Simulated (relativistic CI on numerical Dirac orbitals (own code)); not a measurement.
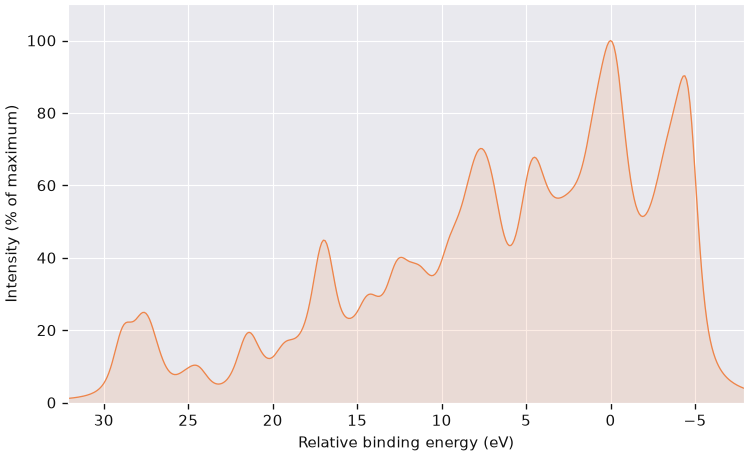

3p photoemission of nominal Ni⁴⁺ (d⁶) with U_dd = 6.8, U_pd = 8.8, 10Dq = −0.4 (ligand 0), V(eg) = 0.82, V(t2g) = −1.4 eV, final-state hopping scaled by 1. Charge-transfer multiplet model of a cubic metal–ligand cluster, up to 3 ligand holes (L), atomic integrals computed for Dirac–Coulomb–Breit ions and scaled by 0.7, 300 K, Voigt broadening (Lorentzian 0.9 eV, Gaussian 0.8 eV). Energies are counted from the highest peak in the lower part of the range.

Q: Estimate the charge-transfer energy Δ and the make-up of the ground state.

A: Δ = −0.8 eV, below U_dd, on the charge-transfer side of the Zaanen–Sawatzky–Allen scheme. The ground state is 48 % d⁶, 48 % d⁷L and 4 % d⁸L², with 6.56 d electrons and S = 1.99. The main maxima lie at −4.4 eV (90), 0.0 eV (100), 4.5 eV (68), 7.7 eV (70), 12.4 eV (40), 14.2 eV (30), 17.0 eV (45), 21.4 eV (19), 24.6 eV (10) and 27.6 eV (25), heights in % of the largest.
